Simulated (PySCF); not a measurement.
# C2H4S: excited-state calculation

The run: excited-state calculation of C2H4S (ethanethial). Method and program: TDDFT PBE0/def2-SVPD, vertical, gas phase, core orbitals frozen in the response (PySCF 2.14.0).

The geometry comes from this level: PBE0-D3(BJ)/def2-SVP.

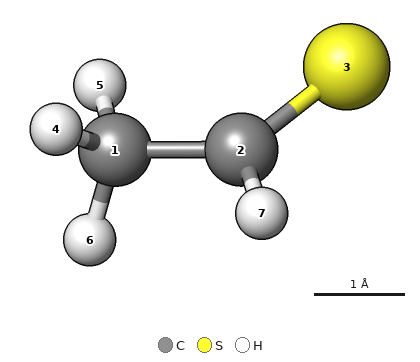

**Figure 1.** The structure as given in the input (ball-and-stick view, seen at a tilt; atoms are numbered from 1 in the order of the input). Bond lengths as drawn: C–C 1.49 Å, C–H 1.10 Å and C–S 1.62 Å.

**Key numbers**

- outcome: converged
- total energy: −476.374148 hartree
- HOMO: −6.55 eV
- LUMO: −2.23 eV
- dipole moment: 2.61 D
- mean polarisability: 48.02 a.u.
- lowest excitation: 2.49 eV
- hardware: 1 CPU thread, shared host
- wall time: 11 s
- peak memory: 0.44 GiB

**Input**
```
{"job": {"kind": "uv", "xc": "PBE0", "basis": "def2-SVPD", "dynamic": true, "nstates": 6, "ntriplets": 0}, "charge": 0, "multiplicity": 1}
C     -0.605391     0.049523    -0.019888
C      0.874582    -0.021927     0.099025
S      1.920977     1.146685    -0.287591
H     -1.069862    -0.121181     0.967395
H     -0.932928     1.018156    -0.418688
H     -0.970047    -0.763747    -0.671611
H      1.258558    -0.979900     0.492403
```

The first line tells a small driver script what to run in PySCF; the rest is the geometry in Å.

Run as:
```bash
OMP_NUM_THREADS=1 python <driver script> task.json out
```

**What the program printed**
```
coarse grid: 6280 points
cycle   1  E = -476.3038958407  dE =  1.549e-01  |g| = 2.633e-01  |ddm| = 3.202e+00
cycle   2  E = -476.2718763656  dE =  3.202e-02  |g| = 4.362e-01  |ddm| = 9.936e-01
cycle   3  E = -476.3252429785  dE = -5.337e-02  |g| = 8.859e-02  |ddm| = 5.575e-01
cycle   4  E = -476.3273248844  dE = -2.082e-03  |g| = 2.090e-02  |ddm| = 1.232e-01
cycle   5  E = -476.3274487699  dE = -1.239e-04  |g| = 4.004e-03  |ddm| = 3.900e-02
cycle   6  E = -476.3274537198  dE = -4.950e-06  |g| = 7.827e-04  |ddm| = 9.117e-03
final grid: 55656 points
cycle   7  E = -476.3741262096  dE =  3.378e-07  |g| = 8.846e-03  |ddm| = 3.874e-02
cycle   8  E = -476.3740606900  dE =  6.552e-05  |g| = 1.723e-02  |ddm| = 2.911e-02
cycle   9  E = -476.3741477588  dE = -8.707e-05  |g| = 1.478e-03  |ddm| = 2.091e-02
cycle  10  E = -476.3741483509  dE = -5.921e-07  |g| = 1.320e-04  |ddm| = 1.808e-03
cycle  11  E = -476.3741483562  dE = -5.341e-09  |g| = 2.830e-05  |ddm| = 2.751e-04
cycle  12  E = -476.3741483565  dE = -2.527e-10  |g| = 7.922e-06  |ddm| = 6.388e-05
```

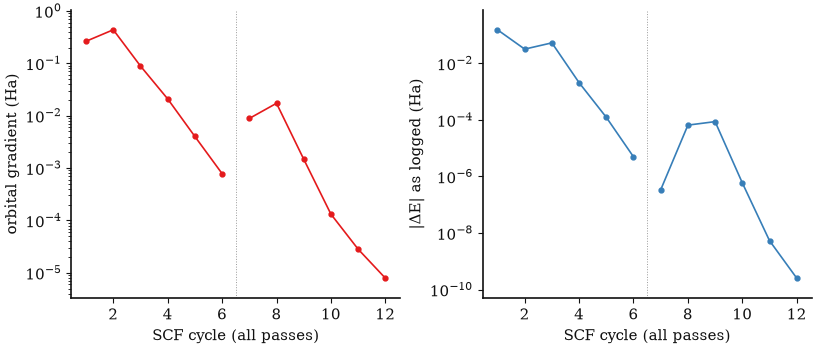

**Figure 2.** Convergence of the self-consistent field: orbital gradient and size of the energy change against the SCF cycle. The dotted line marks the change from a coarse to the final integration grid. The first 6 cycles use a coarse grid, the final grid takes over at cycle 7, and the field converges after 12 cycles in all.

```
converged SCF energy = -476.3741483565

Static polarisability (au): isotropic 48.016, principal 36.125 43.124 64.798

Singlet excitations
state   eV       nm        f      main configurations
  1   2.4854    498.9   0.00001   H->L 1.00
  2   5.9603    208.0   0.04815   H->L+1 0.54, H-1->L 0.44
  3   6.1932    200.2   0.27611   H-1->L 0.47, H->L+1 0.40
  4   6.4869    191.1   0.00071   H-2->L 0.98
  5   6.7153    184.6   0.06163   H->L+2 0.69, H->L+3 0.30
  6   6.9743    177.8   0.00103   H->L+3 0.66, H->L+2 0.26
```

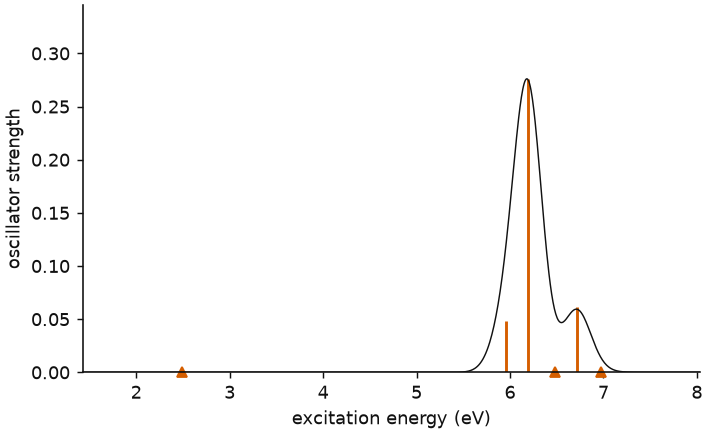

**Figure 3.** Computed excitations as sticks (degenerate states added up, dark ones marked on the axis), with a Gaussian envelope of 0.35 eV full width at half maximum, scaled to the tallest. Of the 6 states the lowest lies at 2.49 eV (f = 0.000); the strongest line is at 6.19 eV, or 200 nm (f = 0.276).

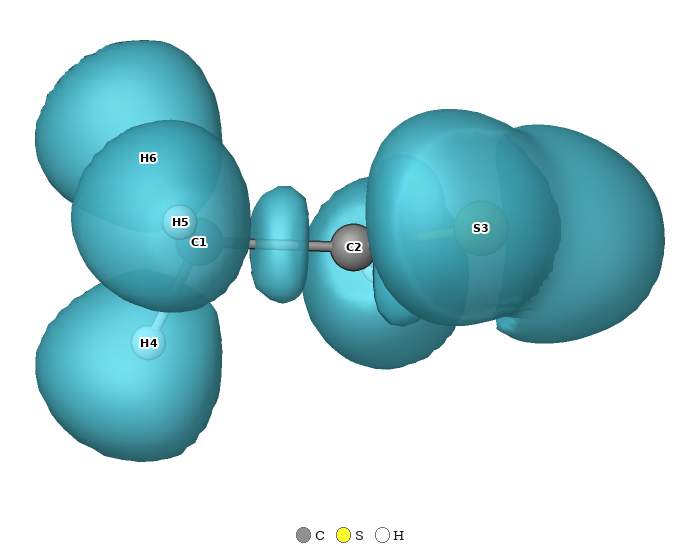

**Figure 4.** Isosurface of the ELF at 0.8 (cyan), seen from the side. Core shells and regions of very low density are left out. Profiles from the grid: C–C (1.49 Å): the ELF peaks at about 0.95 between the atoms, which marks a shared electron pair.

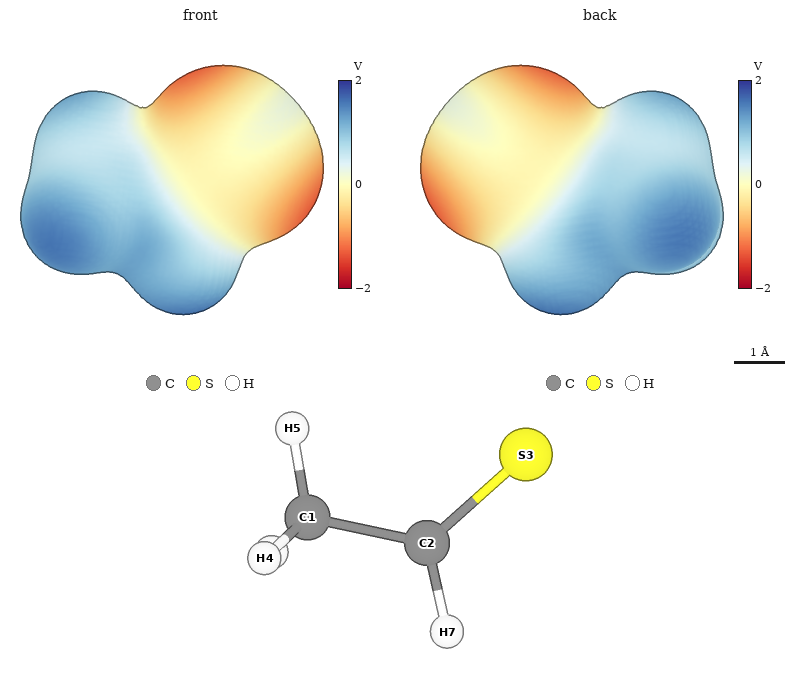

**Figure 5.** The molecular electrostatic potential painted on the density surface at 0.004 e/bohr³, seen face on and from behind; the colour scale runs from red (negative) to blue (positive). The bare structure is drawn below in the same view. Its dipole moment is 2.61 D.

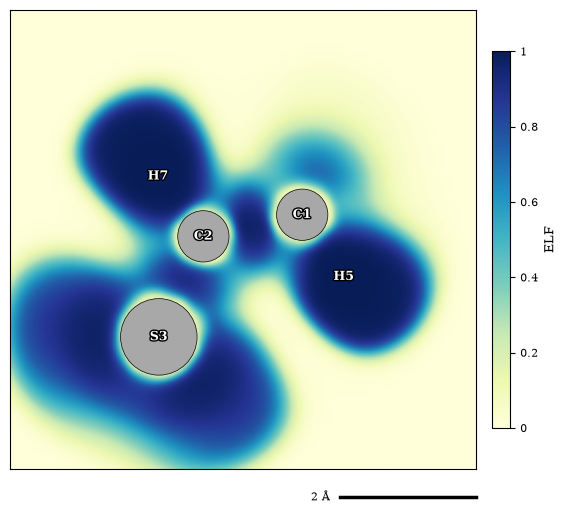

**Figure 6.** Electron localisation function on the plane of atoms C2, C1 and H5. Grey discs, where drawn, cover atomic cores. Atoms in the plane: C, S and H. C–C (1.49 Å): the ELF peaks at about 0.95 between the atoms, which marks a shared electron pair. C–S (1.62 Å): the ELF peaks at about 0.90 between the atoms (a covalent bond).

Hardware used: one thread of Intel Xeon at 2.5 GHz. The machine was shared with other jobs.
